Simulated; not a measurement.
Au: single-point calculation

The run: single-point calculation of Au (Pm-3m, 1 atom in the cell). Method and program: DFT, LDA, all-electron LAPW, Ueff = 5 eV on Au d, no spin polarisation.

Figures and captions count atoms from 1; the log counts them from 0 in places.

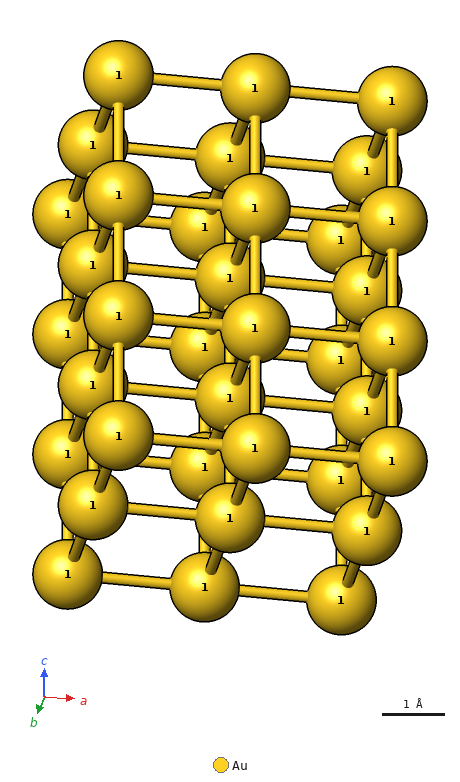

Figure 1. The input geometry (ball-and-stick view of the cell of the calculation, repeated 2 × 2 × 3, seen at an oblique angle; atoms are numbered from 1 in the order of the input). An atom can appear more than once, as a periodic image. Near neighbours in the periodic cell (some may lie outside the picture): Au has 6 Au at 2.25 Å.

Input file
```yaml
crystal:
  lattice:
    - [2.2497704474, 0.0, 0.0]
    - [0.0, 2.2497704474, 0.0]
    - [0.0, 0.0, 2.2497704474]
  atoms:
    - { symbol: Au, position: [0.0, 0.0, 0.0] }
kpoints:
  mp_grid: { grid: [14, 14, 14] }
scf:
  occupations: { method: fermi_dirac, width: 0.05 }
hamiltonian:
  xc: lda
  pseudopotentials: { kind: all_electron, lapw: { basis_error: 0.001 } }
  hubbard: { sites: [{ species: Au, l: d, u_eff: 5.0 }], double_counting: fll }
output:
  forces: true
  stress: true
  eigenvalues: true
  populations: true
```

Machine: 1 thread of Arm Neoverse V1, 112 GiB of memory available, shared host.

Launched with:
```bash
dft run input.yaml --threads 1 --pin off --max-ram 2048MiB --backend cpu --events-out ev --progress --plain --runs-dir out
```

What the program printed
```
Au: projections on atomic orbitals take those of the free atom 1s2 2s2 2p6 3s2 3p6 3d10 4s2 4p6 4d10 4f14 5s2 5p6 5d10 6s1, of charge +0.00 (hamiltonian.pseudopotentials.projection_atoms)
LAPW: plane waves up to 10.812 Å⁻¹, error target 1.0e-3 eV per atom; small_component_spin mean_spin; Au in spheres of 1.125 Å, 49 of its electrons in bands, Dirac shells [] (how accurate: hamiltonian.pseudopotentials.lapw.basis_error, Limitations)
Engine: dft, aarch64-unknown-linux-gnu
Pseudopotentials: kind: all_electron
Pseudopotential: Au, LAPW, valence charge 49, lapw/all_electron/scalar/gaussian/Au, Koelling and Harmon's equation, gaussian nucleus
Functional definition: SPW92
  exchange = slater_x
  correlation = pw_c
Crystal: 1 atoms, lattice volume = 11.387 Å³
Basis set: ecut = 445.40947721363716 eV, 251 PW (Γ), exchange–correlation at level 2
Bands: 30, of which v1, the nominal top of the filled ones, is band 25 counted from 1 (24 counted from 0)
Symmetry: 48 space group operations
Space group: Pm-3m (ITA 221), of the structure as read, at distance tolerance 2.2e-5 Å
k-points: 120 of 2744
Non-local potential: Au, projectors of the file, none
Initial density: superposition of atomic densities (chi_scale 0.1, normalization cell)
Initial wavefunctions: plane waves of lowest kinetic energy (no species holds an atomic orbital)
Functional: x = slater, c = lda
iter 1 solved again at ethr=9.15e-5 eV; its pass at ethr=1.00e-1 eV (dr2=4.48e-2 eV) is discarded
SCF iter   1: F=—  HF=-516935.478062 eV  |F-HF|=—  |Δ(HF+E_count)|=         —  Δρ=2.59e-2  dr2=4.50e-2  ethr=9.15e-5  ⟨swp⟩=3.1  Hψ=22566  notcnv=0
preconditioner: auto → none  [insulator: Δε(μ)=0.276 eV  Ē_g=25.635 eV  σ=0.050 eV  W_gap=0.58  n_scr=6 (ndim 8)  ℏωp=36.5 eV  f_vac=0.042  D(μ)=0.39/eV (n_scr^D=0)  ε∞_Penn≈3.0]
iter 2 solved again at ethr=2.95e-6 eV; its pass at ethr=9.15e-5 eV (dr2=1.44e-3 eV) is discarded
SCF iter   2: F=—  HF=-516935.445715 eV  |F-HF|=—  |Δ(HF+E_count)|=   3.23e-2  Δρ=6.32e-3  dr2=1.45e-3  ethr=2.95e-6  ⟨swp⟩=2.0  Hψ=18061  notcnv=0
SCF iter   3: F=—  HF=-516935.447574 eV  |F-HF|=—  |Δ(HF+E_count)|=         —  Δρ=3.10e-3  dr2=3.99e-4  ethr=2.95e-6  ⟨swp⟩=2.0  Hψ=10140  notcnv=0
the basis was enlarged: its passes take 126.0 KiB over the memory plan, 1 of 1 planned eigensolver slots
SCF iter   4: F=—  HF=-516935.447802 eV  |F-HF|=—  |Δ(HF+E_count)|=   2.29e-4  Δρ=5.22e-4  dr2=1.05e-5  ethr=8.14e-7  ⟨swp⟩=2.2  Hψ=10165  notcnv=0
SCF iter   5: F=—  HF=-516935.447848 eV  |F-HF|=—  |Δ(HF+E_count)|=   4.54e-5  Δρ=6.26e-5  dr2=3.87e-7  ethr=2.15e-8  ⟨swp⟩=2.8  Hψ=10255  notcnv=0
SCF iter   6: F=-516935.447848 eV  HF=-516935.447848 eV  |F-HF|=2.33e-10  |Δ(HF+E_count)|=   2.43e-7  Δρ=3.78e-6  dr2=8.35e-10  ethr=7.89e-10  ⟨swp⟩=2.0  Hψ=10139  notcnv=0
SCF 1 converged in 6 iterations: F = -516935.447848 eV  dr2 = 8.35e-10
```

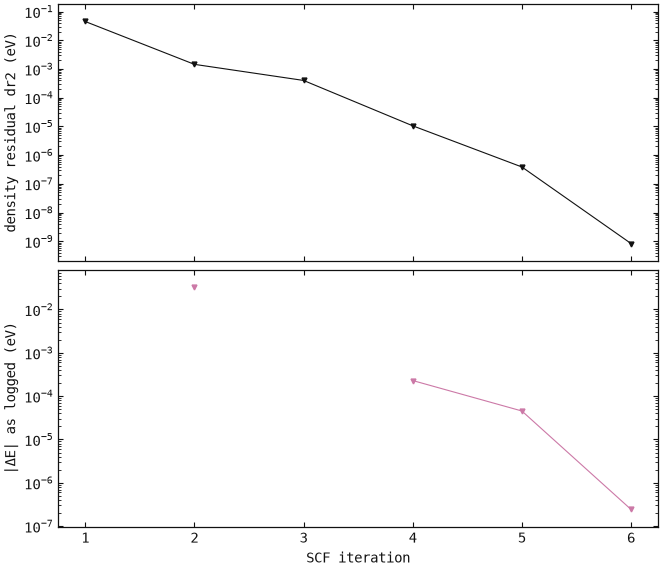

Figure 2. Convergence of the self-consistent field: density residual dr2 and size of the energy change against the SCF iteration. The residual falls at every step.

```
SCF converged after 6 iterations
Free energy (F): -516935.447848 eV
Harris-Foulkes:  -516935.447848 eV  (|F-HF|=2.33e-10)
Internal energy: -516935.445153 eV  (E = F + TS)
E sigma→0 (E₀):  -516935.446501 eV
Entropy (-TS):   -0.002695 eV (-2.695 meV/atom)
Fermi energy:    39.974294 eV
--- Per-component energies (eV) ---
  E_band       = -6276.160651
  E_kinetic    = 589100.063618
  E_xc         = -9639.094148
  E_hubbard    = 0.591565  (on-site DFT+U / exact-exchange correction)
  E_vhub       = -23.193870  (the Hubbard potential's part of the band-sum identity)
  E_electrostatic = -1096397.006189  (all electrons and nuclei)
  E_smearing   = -0.002695  (= −TS)
  E_closure    = 0.000000  (closes the sum)
  E_atoms      = -516936.223186  (free atoms, spherical and without spin; not in F)
  Σ components = -516935.447848   (vs F -516935.447848, Δ=0.00e0)
  Basis errors (estimates in eV, not in F): energy 3.5e-4 per atom: plane waves 3.1e-4 (1.7e-4 summed), levels above the bands 1.2e-215, relativity 3.2e-8, radial functions 3.6e-5, core shells 4.1e-7; eigenvalues (radial functions only) 3.2e-6; not estimated: angular momenta, meshes, grids; target (lapw.basis_error) 1.0e-3; muffin-tin radii Au 1.125 Å
--- Forces (eV/Å), atoms counted from 1 ---
  atom   1  Au     0.00000000     0.00000000     0.00000000
  max |Σ_I F_I| component: 2.04e-30 eV/Å
--- Stress (GPa, compression-positive) ---
      308.867063      -0.000000      -0.000000
       -0.000000     308.867063       0.000000
       -0.000000       0.000000     308.867063
  P = ⅓ Tr σ = 308.8671 GPa (3088.671 kbar)
--- Band table (eV; the first three rows and the last of 120) ---
  k-point 0: bands = ["-502.1923", "-502.1923", "-502.1923", "-282.7524", "-282.7524", "-282.7122", "-282.7122", "-282.7122", "-66.5461", "-39.0192", "-39.0192", "-39.0192", "-39.0048", "-39.0048", "-39.0048", "-38.9664", "-17.2948", "-17.2948", "-17.2948", "26.1258", "26.4495", "26.4495", "37.0330", "37.0330", "37.0330", "57.2646", "57.2646", "57.2646", "65.9402", "68.5780"]
  k-point 1: bands = ["-502.1923", "-502.1923", "-502.1923", "-282.7524", "-282.7524", "-282.7122", "-282.7122", "-282.7122", "-66.5395", "-39.0202", "-39.0191", "-39.0191", "-39.0050", "-39.0046", "-39.0046", "-38.9665", "-17.3870", "-17.2876", "-17.2876", "26.2888", "26.4970", "26.7610", "36.7551", "36.7551", "37.0542", "56.0641", "57.6862", "57.6862", "66.0770", "66.7331"]
  k-point 2: bands = ["-502.1923", "-502.1923", "-502.1923", "-282.7524", "-282.7524", "-282.7122", "-282.7122", "-282.7122", "-66.5220", "-39.0230", "-39.0186", "-39.0186", "-39.0053", "-39.0037", "-39.0037", "-38.9668", "-17.6400", "-17.2673", "-17.2673", "26.5472", "26.6325", "27.8734", "36.0308", "36.0308", "37.1138", "53.6656", "58.8140", "58.8140", "63.2227", "67.3387"]
  k-point 119: bands = ["-502.1923", "-502.1923", "-502.1923", "-282.7523", "-282.7523", "-282.7122", "-282.7122", "-282.7122", "-66.1430", "-39.0326", "-39.0326", "-39.0326", "-38.9947", "-38.9947", "-38.9947", "-38.9721", "-18.5514", "-18.5514", "-18.5514", "27.3037", "27.3037", "27.3037", "40.6840", "40.6840", "47.4657", "53.2957", "53.2957", "53.2957", "64.8802", "64.8802"]
Occupation matrices written to [file]
--- Löwdin populations: 1 site ---
  site symbol       q [e]
     0     Au     78.8183
  spilling = 0.002301 (of n_electrons = 79.000000)
```

File populations.tsv
```
# site	symbol	l	j	q
# orbitals = lowdin
# n_electrons = 79.000000
# spilling = 0.002301
# projection_atom_Au: 1s2 2s2 2p6 3s2 3p6 3d10 4s2 4p6 4d10 4f14 5s2 5p6 5d10 6s1
0	Au	0_1S	-	1.999999
0	Au	0_2S	-	1.999979
0	Au	0_3S	-	1.999759
0	Au	0_4S	-	1.997598
0	Au	0_5S	-	1.968881
0	Au	0_6S	-	1.105543
0	Au	1_2P	-	6.000000
0	Au	1_3P	-	5.999996
0	Au	1_4P	-	5.999936
0	Au	1_5P	-	5.994597
0	Au	2_3D	-	9.999998
0	Au	2_4D	-	9.999970
0	Au	2_5D	-	9.752039
0	Au	3_4F	-	13.999954
```

Results in brief

| quantity | value |
| --- | --- |
| outcome | converged |
| space group (tolerance 0.01 Å) | Pm-3m (221) |
| electrons in bands (core shells apart) | 49 |
| free energy | −516935.4478 eV |
| Fermi energy | 39.974 eV |
| pressure | 308.87 GPa |
| largest force (length of the vector) | under 0.001 eV/Å |
| wall time | 27 s |
| peak memory | 0.41 GiB |

Notes

Settings chosen away from the usual ones: hamiltonian.hubbard = {"sites": [{"species": "Au", "l": "d", "u_eff": 5.0}], "double_counting": "fll"}. Spin–orbit coupling is left out, which matters for Au. The cell is under a pressure of 309 GPa at this level, so it is not at its equilibrium volume.
